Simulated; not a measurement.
# C2H2F2OSi: molecular dynamics, part 2 of 2

Aim: follow the molecule's vibrations and see whether its bonds hold. The start is relaxed first. Runs: 40 steps of 2 fs under a Nosé-Hoover thermostat at 500 K; 400 steps of 0.25 fs under a Nosé-Hoover thermostat at 400 K. SMILES of the start: FC=C1O[SiH]1F.

RKS PBE/def2-SVP.

## Step 9: What the atoms did

The trajectory, every 16 steps (energies from step 0):

```
time (fs)  T (K)  potential energy change (meV/atom)  conserved energy change (meV/atom)
      0.0    400                                 0.0                                0.00
      4.0    324                                 7.3                                0.00
      8.0    201                                19.3                                0.01
     12.0    133                                25.9                                0.01
     16.0    141                                25.2                                0.01
     20.0    188                                20.8                                0.01
     24.0    237                                16.2                                0.01
     28.0    262                                14.0                                0.00
     32.0    205                                19.8                                0.00
     36.0    119                                28.3                                0.01
     40.0    109                                29.5                                0.01
     44.0    171                                23.7                                0.01
     48.0    241                                17.2                                0.00
     52.0    234                                18.5                                0.01
     56.0    189                                23.3                                0.01
     60.0    152                                27.3                                0.01
     64.0    172                                25.8                                0.01
     68.0    239                                19.8                                0.01
     72.0    272                                17.4                                0.01
     76.0    254                                20.0                                0.01
     80.0    211                                24.9                                0.01
     84.0    181                                28.4                                0.01
     88.0    209                                26.4                                0.01
     92.0    282                                20.2                                0.01
     96.0    387                                11.3                                0.00
    100.0    391                                12.3                                0.01
```

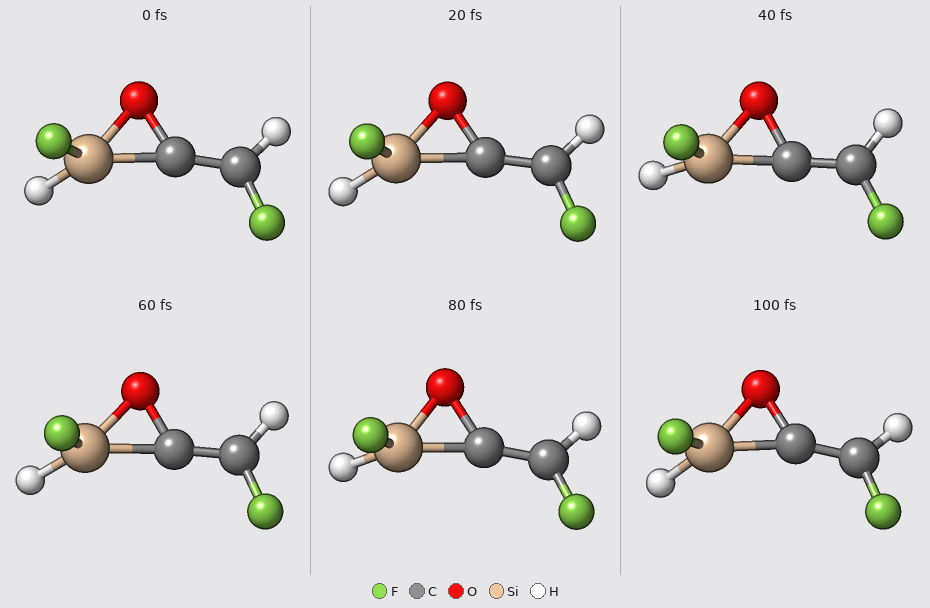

Six frames of the run, seen from a chosen angle. Sticks join atoms within a bonding distance in each frame.

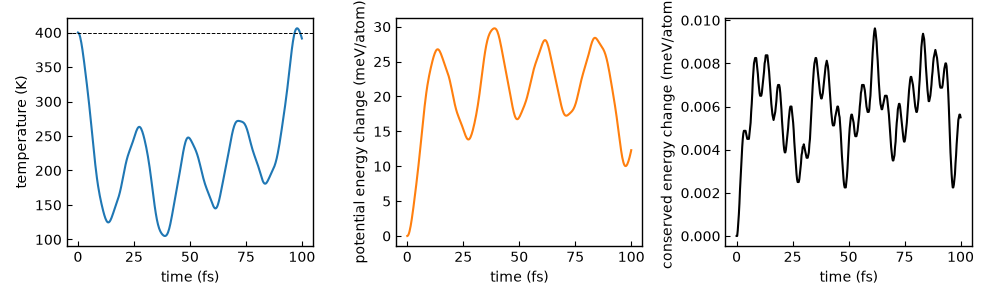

Traces against time; each panel has its own scale. The dashed line is the set temperature.

## Step 10: Snapshots as a file

Positions (Å) and forces (eV/Å):

```xyz
8
time_fs=12.5 T=129 dE=0.2110
F     2.510   -0.345   -0.657   -1.038    0.502   -0.330
C     1.293    0.119   -1.102   -0.620   -0.445    0.877
C     0.165   -0.051   -0.337    0.271    0.188    0.315
O    -1.209    0.331   -0.607    0.212   -0.133    0.620
Si   -1.048   -0.158    1.066    1.533    0.551   -1.270
F    -1.108    1.050    2.178   -0.151   -0.506   -0.444
H     1.329    0.611   -2.106   -0.053   -0.335    0.422
H    -1.663   -1.380    1.657   -0.154    0.178   -0.191
8
time_fs=25.0 T=247 dE=0.1223
F     2.482   -0.335   -0.670    0.049   -0.018    0.538
C     1.280    0.147   -1.006   -0.057    0.227   -1.304
C     0.154   -0.085   -0.324   -0.382   -0.160    1.027
O    -1.216    0.308   -0.581    0.188    0.452   -0.686
Si   -1.034   -0.155    1.034    0.388   -0.014    0.616
F    -1.070    1.051    2.145   -0.038   -0.398   -0.336
H     1.325    0.681   -1.987   -0.271   -0.206    0.308
H    -1.849   -1.278    1.588    0.123    0.117   -0.163
8
time_fs=37.5 T=108 dE=0.2354
F     2.446   -0.318   -0.656   -0.096    0.375   -0.075
C     1.227    0.156   -0.972    0.442   -0.466   -0.442
C     0.149   -0.124   -0.243    0.367    0.327   -1.339
O    -1.202    0.318   -0.599    0.624    0.090    0.102
Si   -1.004   -0.149    1.024   -1.925   -0.825    0.582
F    -1.035    1.028    2.095    0.019    0.724    0.941
H     1.116    0.692   -1.933    0.340   -0.095   -0.008
H    -1.990   -1.188    1.408    0.229   -0.132    0.240
8
time_fs=50.0 T=246 dE=0.1361
F     2.420   -0.281   -0.636    1.520   -0.404    0.365
C     1.229    0.122   -1.010   -0.584   -0.186    0.090
C     0.148   -0.133   -0.266    0.304    0.256   -0.478
O    -1.145    0.340   -0.613   -0.929   -0.036    0.497
Si   -1.049   -0.175    1.036    0.123    0.266   -0.347
F    -1.000    1.047    2.103   -0.246   -0.143    0.215
H     1.207    0.636   -1.974   -0.160    0.171   -0.373
H    -1.894   -1.291    1.522   -0.028    0.076    0.031
8
time_fs=62.5 T=151 dE=0.2212
F     2.471   -0.260   -0.601   -0.722    0.089   -0.588
C     1.231    0.075   -1.083    0.918   -0.388    0.965
C     0.152   -0.121   -0.323   -0.634   -0.046    1.082
O    -1.163    0.361   -0.589   -0.977   -0.110   -0.156
Si   -1.091   -0.189    1.035    1.946    1.333   -0.127
F    -0.982    1.058    2.129   -0.399   -0.947   -0.611
H     1.212    0.549   -2.066    0.124    0.126   -0.378
H    -1.813   -1.309    1.670   -0.257   -0.057   -0.187
8
time_fs=75.0 T=264 dE=0.1504
F     2.495   -0.241   -0.597   -0.240   -0.337    0.129
C     1.264    0.008   -1.079   -1.135    0.247    0.594
C     0.138   -0.101   -0.309    0.318    0.371   -0.576
O    -1.262    0.371   -0.575    1.079   -0.449   -0.365
Si   -1.052   -0.151    1.027    0.271   -0.281   -0.676
F    -0.993    1.009    2.124   -0.103    0.564    0.794
H     1.299    0.370   -2.122   -0.241    0.022    0.035
H    -1.931   -1.233    1.519    0.052   -0.137    0.065
8
time_fs=87.5 T=204 dE=0.2143
F     2.488   -0.242   -0.590   -0.707   -0.225    0.148
C     1.231   -0.035   -1.037    0.319    0.489   -1.591
C     0.118   -0.043   -0.314    0.275    0.013   -0.057
O    -1.280    0.345   -0.601    1.072   -0.068   -0.781
Si   -0.995   -0.122    0.997   -1.367   -0.350    1.435
F    -1.015    0.988    2.168   -0.041    0.254    0.306
H     1.168    0.202   -2.126    0.270    0.014    0.308
H    -1.906   -1.226    1.385    0.180   -0.127    0.231
8
time_fs=100.0 T=391 dE=0.0984
F     2.434   -0.263   -0.571   -0.095   -0.125   -0.086
C     1.216   -0.030   -1.110    1.004    0.183   -0.785
C     0.140    0.022   -0.338   -0.327   -0.121    0.373
O    -1.209    0.307   -0.682   -0.451   -0.065    0.899
Si   -0.995   -0.110    1.022    0.232    0.154   -0.177
F    -1.043    0.988    2.239   -0.208   -0.218   -0.563
H     1.248    0.155   -2.211   -0.118   -0.030    0.460
H    -1.645   -1.359    1.520   -0.037    0.222   -0.120
```

Reading of run 2. Against a set 400 K the second half averages 239 K with a spread of 68 K; 21 meV/atom has gone into potential energy, and a thermostat that acts over some 100 fs has not made it up in 100 fs. The conserved energy strays from its start by at most 0.01 meV/atom, under 0.1 % of the mean kinetic energy, which is good for a step of 0.25 fs. The bonding pattern survives the run.

## Step 11: Results

This closing draws on all 2 parts.

| quantity | value |
| --- | --- |
| relaxation of the start | 10 moves, 1.129 eV lower |
| run 1: length | 40 steps of 2 fs |
| run 1: temperature, first and last step | 500 and 396 K |
| run 1: temperature, second half | mean 261 K, from 174 to 396 K |
| run 1: potential energy, second half | +28 meV/atom from this run's first step |
| run 1: largest change of the conserved energy | 0.92 meV/atom |
| run 1: bonds formed or broken | 0 |
| run 2: length | 400 steps of 0.25 fs |
| run 2: temperature, first and last step | 400 and 391 K |
| run 2: temperature, second half | mean 239 K, from 145 to 406 K |
| run 2: potential energy, second half | +21 meV/atom from this run's first step |
| run 2: largest change of the conserved energy | 0.01 meV/atom |
| run 2: bonds formed or broken | 0 |

In words: Mean temperatures of the second halves: 261 K, 239 K. No bond formed or broke in any run. Averages from a run of 100 fs with 8 atoms are rough. The nuclei move classically, without zero-point motion, which matters most for hydrogen.

Wall-clock times with 8 atoms in the input: PBE/def2-SVP relaxation, 15 s; PBE/def2-SVP dynamics (2 runs), 36 s to 5.7 min each. They ran on 4 threads of Arm Neoverse N1. Launch command: `dft run input.yaml --threads 4 --pin off --max-ram 5120MiB --backend cpu --events-out ev --progress --plain --runs-dir out`. Each time covers all that its run computed. The hosts were shared with other jobs. The program was a development build.
